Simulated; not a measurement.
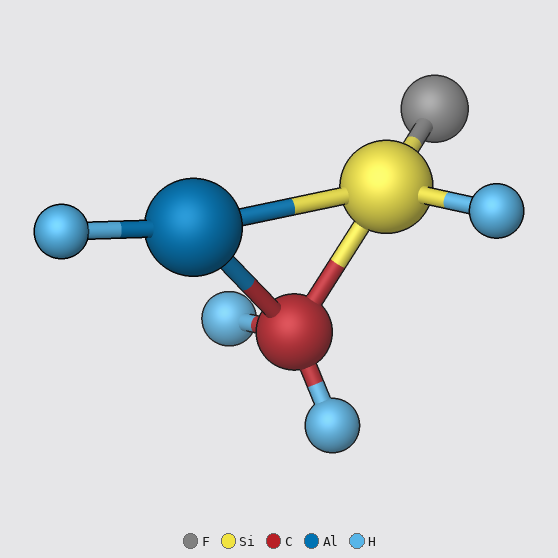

The structure as it stands in the input.

Input file:

```yaml
crystal:
  periodic: [false, false, false]
  atoms:
    - {symbol: F, position_ang: [-2.042212, 0.960281, 1.032356]}
    - {symbol: Si, position_ang: [-0.502072, 0.529335, 0.880853]}
    - {symbol: C, position_ang: [0.233868, 0.286993, -0.819212]}
    - {symbol: Al, position_ang: [0.603216, -1.381556, 0.164207]}
    - {symbol: H, position_ang: [0.296561, 1.500425, 1.674081]}
    - {symbol: H, position_ang: [-0.509773, -0.206764, -1.478929]}
    - {symbol: H, position_ang: [0.753963, 1.049424, -1.396298]}
    - {symbol: H, position_ang: [1.258751, -2.795238, -0.112957]}
basis:
  gaussian: {orbitals: "6-31G*"}
hamiltonian: {xc: {name: r2SCAN}, dispersion: d3bjatm}
md: {timestep: 1 fs, n_steps: 30, ensemble: nvt_langevin, temperature: 700, initial_velocities: maxwell_boltzmann, friction: 0.01, seed: 548}
```

It was started with:

```sh
dft run in.yaml --threads 2 --pin off --events-out ev --progress --plain --max-ram 4352MiB
```

Output (its end):

```
mean field -18288.80233791 eV, -672.1010893227 hartree, gradient 2.1e-5 eV, S^2 0.000000; 1 other end points of the search recorded, 0 dependent functions left out
the calculation of the forces begins
reference -18288.80235146 eV, -672.1010898205 hartree; 23, 23 occupied and 53, 53 virtual orbitals, 877 factors
md step    30: t =    30.00 fs  T =   499.3 K  F+E_penalty+E_count = -18288.84347463 eV  E_kin = 0.516339 eV  (29 SCF iters, 3 dispersion substeps)
Total energy: -18288.84348818 eV, -672.1026015673 hartree
Atom 0 at    -1.968002     1.113649     0.931875 Å, force    -1.598273     0.367739     0.289473 eV/Å
Atom 1 at    -0.481731     0.574056     0.904213 Å, force     0.494300    -0.308800     0.449187 eV/Å
Atom 2 at     0.182658     0.270078    -0.759109 Å, force     1.138442    -1.248642    -1.290591 eV/Å
Atom 3 at     0.396633    -1.522964     0.197030 Å, force     0.032175     0.747585     0.282427 eV/Å
Atom 4 at     0.253168     1.604964     1.767899 Å, force     0.122696    -0.682248    -0.519787 eV/Å
Atom 5 at    -0.347105    -0.311893    -1.610373 Å, force     0.276366     1.148287     1.075918 eV/Å
Atom 6 at     0.965907     0.934091    -1.152290 Å, force    -0.346189    -0.066158    -0.337909 eV/Å
Atom 7 at     0.966369    -2.923827    -0.316783 Å, force    -0.119516     0.042236     0.051281 eV/Å
Dipole moment:     0.351721    -0.245081    -0.144125 e Å
```

The run converged.

The run behind this (8 atoms in its input) took 74 s on 2 threads of Arm Neoverse V2. The host was shared, and the program was a development build.
